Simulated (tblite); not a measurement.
**Si2H2ClF3 (SMILES F[Si](F)(F)[SiH2]Cl) at IPEA1-xTB**

Aim: the electronic atomisation energy of Si2H2ClF3 at IPEA1-xTB, from 5 runs. 

The results are computed with tblite 0.8.0.

12 further runs of the same task are left out: 12 set aside as unsound or not needed.

## Step 1: The structure to begin with

Si2H2ClF3 has 8 atoms, charge 0, and is taken as a singlet. SMILES: `F[Si](F)(F)[SiH2]Cl`. Geometry: relaxed at PBE0-D4/def2-TZVP.

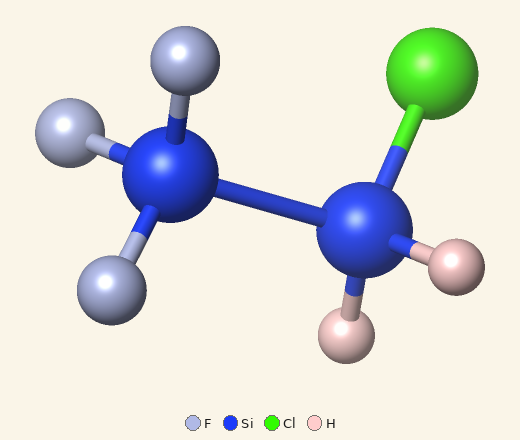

The structure, seen from a chosen angle (fluorine light blue, silicon blue, chlorine green, hydrogen pink).

## Step 2: Energy and forces at IPEA1-xTB

Contents of job.py:

```python
import json
import numpy as np
from tblite.interface import Calculator

symbols = ["F", "Si", "F", "F", "Si", "Cl", "H", "H"]
numbers = np.array([9, 14, 9, 9, 14, 17, 1, 1])
positions = np.array([  # bohr
    [0.067841, -2.878620, 3.136567],
    [1.270085, -1.667494, 0.689561],
    [3.975984, -0.652522, 1.430145],
    [1.653510, -3.864679, -1.298242],
    [-1.275187, 1.531245, -0.967351],
    [-1.638582, 4.275883, 1.745918],
    [-0.073321, 2.633522, -3.242770],
    [-3.805908, 0.514761, -1.599275],
])

tb = Calculator("IPEA1-xTB", numbers, positions, charge=0, uhf=0)
tb.set("verbosity", 0)
tb.set("accuracy", 0.1)
tb.add("spin-polarization", 1.0)
res = tb.singlepoint()

print(f"total energy: {res.get('energy') * 27.211386:.8f} eV")
eps = np.atleast_2d(res.get("orbital-energies")) * 27.211386
occ = np.atleast_2d(res.get("orbital-occupations"))
filled = occ.sum(axis=0) if eps.shape[0] == 1 else occ[0]
homo = np.nonzero(filled > 0.5)[0].max()
print(f"HOMO {eps[0, homo]:.4f} eV")
if homo + 1 < eps.shape[1]:
    print(f"LUMO {eps[0, homo + 1]:.4f} eV, gap {eps[0, homo + 1] - eps[0, homo]:.4f} eV")
mu = res.get("dipole") * 2.541746
print(f"|mu|: {np.linalg.norm(mu):.4f} D, components " + " ".join(f"{c:.4f}" for c in mu))
q = res.get("charges")
g = res.get("gradient")
print("atom     charge      dE/dx        dE/dy        dE/dz   (Eh/bohr)")
for i, s in enumerate(symbols):
    print(f"{s:<2}{i + 1:<3} {q[i]:9.4f} {g[i, 0]:12.7f} {g[i, 1]:12.7f} {g[i, 2]:12.7f}")
print(f"gradient norm {np.linalg.norm(g):.6f} Eh/bohr")
out = {k: np.asarray(res.get(k)).tolist() for k in ("energy", "gradient", "charges", "dipole", "orbital-energies", "orbital-occupations")}
out.update(symbols=symbols, positions=(positions * 0.529177210903).tolist())
json.dump(out, open("results.json", "w"))
```

On the command line:

```
$ python job.py
```

Log:

```text
total energy: -703.31917300 eV
HOMO -11.9660 eV
LUMO -6.4901 eV, gap 5.4758 eV
|mu|: 2.1259 D, components -0.9212 0.1405 -1.9107
atom     charge      dE/dx        dE/dy        dE/dz   (Eh/bohr)
F 1     -0.1634   -0.0047537    0.0000096    0.0036040
Si2      0.4620    0.0081505   -0.0088825    0.0071148
F 3     -0.1634    0.0036095    0.0047741   -0.0000296
F 4     -0.1646   -0.0017218   -0.0019699   -0.0065044
Si5      0.2051   -0.0000697   -0.0077607   -0.0101760
Cl6     -0.0856   -0.0008368    0.0209274    0.0250771
H 7     -0.0451    0.0132471    0.0052130   -0.0163396
H 8     -0.0451   -0.0176251   -0.0123110   -0.0027464
gradient norm 0.049872 Eh/bohr
```

It took 1.1 s on 1 thread of Intel Xeon at 2.50GHz (Skylake/Cascade Lake), shared host; peak memory 0.067 GiB.

## Step 3: The Cl atom: the energy at IPEA1-xTB

Contents of job.py:

```python
import json
import numpy as np
from ase import Atoms
from tblite.ase import TBLite
from ase.units import kcal, mol as mol_
from ase.units import Debye

system = Atoms(
    symbols=["Cl"],
    positions=[
        [0.000000, 0.000000, 0.000000],
    ],
)
start = system.get_positions()

system.calc = TBLite(
    method="IPEA1-xTB",
    multiplicity=2,
    accuracy=0.1,
    spin_polarization=1.0,
    verbosity=0,
)
print(f"E: {system.get_potential_energy() / (kcal / mol_):.6f} kcal/mol")
print(f"Dipole: {np.linalg.norm(system.get_dipole_moment()) / Debye:.4f} D")
print("Charges:", np.round(system.get_charges(), 4))
json.dump(dict(energy=system.get_potential_energy(), forces=system.get_forces().tolist(), dipole=system.get_dipole_moment().tolist(), charges=system.get_charges().tolist(),
               symbols=system.get_chemical_symbols(), start=start.tolist(), final=system.positions.tolist()), open("results.json", "w"))
```

Run the same way, it converges to -4.28127 Eh (log not shown).

## Step 4: The F atom: the energy at IPEA1-xTB

Contents of xtb_job.py:

```python
import json
import numpy as np
from ase import Atoms
from tblite.ase import TBLite
from ase.units import kcal, mol as mol_
from ase.units import Debye

system = Atoms(
    symbols=["F"],
    positions=[
        [0.000000, 0.000000, 0.000000],
    ],
)
start = system.get_positions()

system.calc = TBLite(
    method="IPEA1-xTB",
    multiplicity=2,
    accuracy=0.1,
    spin_polarization=1.0,
    verbosity=0,
)
print(f"Potential energy: {system.get_potential_energy() / (kcal / mol_):.6f} kcal/mol")
print(f"Dipole: {np.linalg.norm(system.get_dipole_moment()) / Debye:.4f} D")
for a, q in zip(system, system.get_charges()):
    print(f"{a.symbol}{a.index + 1} {q:+.4f}")
json.dump(dict(energy=system.get_potential_energy(), forces=system.get_forces().tolist(), dipole=system.get_dipole_moment().tolist(), charges=system.get_charges().tolist(),
               symbols=system.get_chemical_symbols(), start=start.tolist(), final=system.positions.tolist()), open("results.json", "w"))
```

Run the same way, it converges to -5.24724 Eh (log not shown).

## Step 5: The H atom: a single-point energy at IPEA1-xTB

Contents of xtb_job.py:

```python
import json
import numpy as np
from tblite.interface import Calculator

symbols = ["H"]
numbers = np.array([1])
positions = np.array([  # bohr
    [0.000000, 0.000000, 0.000000],
])

tb = Calculator("IPEA1-xTB", numbers, positions, charge=0, uhf=1)
tb.set("verbosity", 0)
tb.set("accuracy", 0.1)
tb.add("spin-polarization", 1.0)
res = tb.singlepoint()

print(f"total energy: {res.get('energy'):.8f} Eh")
eps = np.atleast_2d(res.get("orbital-energies")) * 27.211386
occ = np.atleast_2d(res.get("orbital-occupations"))
filled = occ.sum(axis=0) if eps.shape[0] == 1 else occ[0]
homo = np.nonzero(filled > 0.5)[0].max()
print(f"HOMO {eps[0, homo]:.4f} eV")
if homo + 1 < eps.shape[1]:
    print(f"LUMO {eps[0, homo + 1]:.4f} eV, gap {eps[0, homo + 1] - eps[0, homo]:.4f} eV")
mu = res.get("dipole") * 2.541746
print(f"|mu|: {np.linalg.norm(mu):.4f} D, components " + " ".join(f"{c:.4f}" for c in mu))
q = res.get("charges")
print("Charges:", " ".join(f"{s}{i + 1}={c:+.4f}" for i, (s, c) in enumerate(zip(symbols, q))))
out = {k: np.asarray(res.get(k)).tolist() for k in ("energy", "gradient", "charges", "dipole", "orbital-energies", "orbital-occupations")}
out.update(symbols=symbols, positions=(positions * 0.529177210903).tolist())
json.dump(out, open("results.json", "w"))
```

Run the same way, it converges to -0.42249 Eh (log not shown).

## Step 6: The Si atom: the energy at IPEA1-xTB

Contents of xtb_job.py:

```python
import json
import numpy as np
from tblite.interface import Calculator

symbols = ["Si"]
numbers = np.array([14])
positions = np.array([  # bohr
    [0.000000, 0.000000, 0.000000],
])

calc = Calculator("IPEA1-xTB", numbers, positions, charge=0, uhf=2)
calc.set("accuracy", 0.1)
calc.add("spin-polarization", 1.0)
res = calc.singlepoint()

print(f"E(total): {res.get('energy'):.8f} Eh")
eps = np.atleast_2d(res.get("orbital-energies")) * 27.211386
occ = np.atleast_2d(res.get("orbital-occupations"))
filled = occ.sum(axis=0) if eps.shape[0] == 1 else occ[0]
homo = np.nonzero(filled > 0.5)[0].max()
print("  MO   occupation   energy/eV")
for i in range(max(0, homo - 4), min(eps.shape[1], homo + 5)):
    print(f"{i + 1:4d} {filled[i]:10.4f} {eps[0, i]:12.4f}")
mu = res.get("dipole") * 2.541746
print(f"dipole: {np.linalg.norm(mu):.4f} D, components " + " ".join(f"{c:.4f}" for c in mu))
q = res.get("charges")
print("Charges:", " ".join(f"{s}{i + 1}={c:+.4f}" for i, (s, c) in enumerate(zip(symbols, q))))
out = {k: np.asarray(res.get(k)).tolist() for k in ("energy", "gradient", "charges", "dipole", "orbital-energies", "orbital-occupations")}
out.update(symbols=symbols, positions=(positions * 0.529177210903).tolist())
json.dump(out, open("results.json", "w"))
```

On the command line:

```
$ python xtb_job.py
```

Log:

```text
------------------------------------------------------------
  cycle        total energy    energy error   density error
------------------------------------------------------------
      1     -1.652198985142  -1.6521990E+00   8.1649658E-01
      2     -1.652198985142   0.0000000E+00   4.8989795E-01
      3     -1.652198985142   0.0000000E+00   2.9390938E-05
      4     -1.652198985142   0.0000000E+00   9.1374525E-14
------------------------------------------------------------

 total:                                   0.001 sec
E(total): -1.65219899 Eh
  MO   occupation   energy/eV
   1     1.0000     -15.3225
   2     0.6667      -8.3397
   3     0.6667      -8.3397
   4     0.6667      -8.3397
   5     0.0000      -3.1401
   6     0.0000      -3.1401
   7     0.0000      -3.1401
   8     0.0000      -3.1401
dipole: 0.0000 D, components 0.0000 0.0000 0.0000
Charges: Si1=+0.0000
```

It took 0.77 s on 1 thread of Intel Xeon at 2.50GHz (Skylake/Cascade Lake), shared host; peak memory 0.067 GiB.

## Step 7: Summary of results

At IPEA1-xTB:

| quantity | value |
| --- | --- |
| molecule: total energy | -25.84650 Eh |
| molecule: dipole moment | 2.13 D |
| molecule: HOMO energy | -11.97 eV |
| molecule: LUMO energy | -6.49 eV |
| molecule: HOMO–LUMO gap | 5.48 eV |
| molecule: largest force on an atom | 1.680 eV/Å |
| Cl atom: total energy | -4.28127 Eh |
| Cl atom: dipole moment | 0.00 D |
| Cl atom: largest force on an atom | 0.000 eV/Å |
| F atom: total energy | -5.24724 Eh |
| F atom: dipole moment | 0.00 D |
| F atom: largest force on an atom | 0.000 eV/Å |
| H atom: total energy | -0.42249 Eh |
| H atom: dipole moment | 0.00 D |
| H atom: HOMO energy (as the program lists it) | -12.47 eV |
| H atom: largest force on an atom | 0.000 eV/Å |
| Si atom: total energy | -1.65220 Eh |
| Si atom: dipole moment | 0.00 D |
| Si atom: HOMO energy (as the program lists it) | -8.34 eV |
| Si atom: LUMO energy (as the program lists it) | -3.14 eV |
| Si atom: largest force on an atom | 0.000 eV/Å |
| electronic atomisation energy | 45.556 eV |

In words: Taking the molecule apart into free atoms costs 45.56 eV (4395 kJ/mol), before zero-point energy and without spin-orbit coupling. The largest force (molecule) is 1.68 eV/Å: the shape isn't a stationary point for this species at this level. Tight-binding and semi-empirical models aren't fitted to free atoms, so this value can be far from the true one.
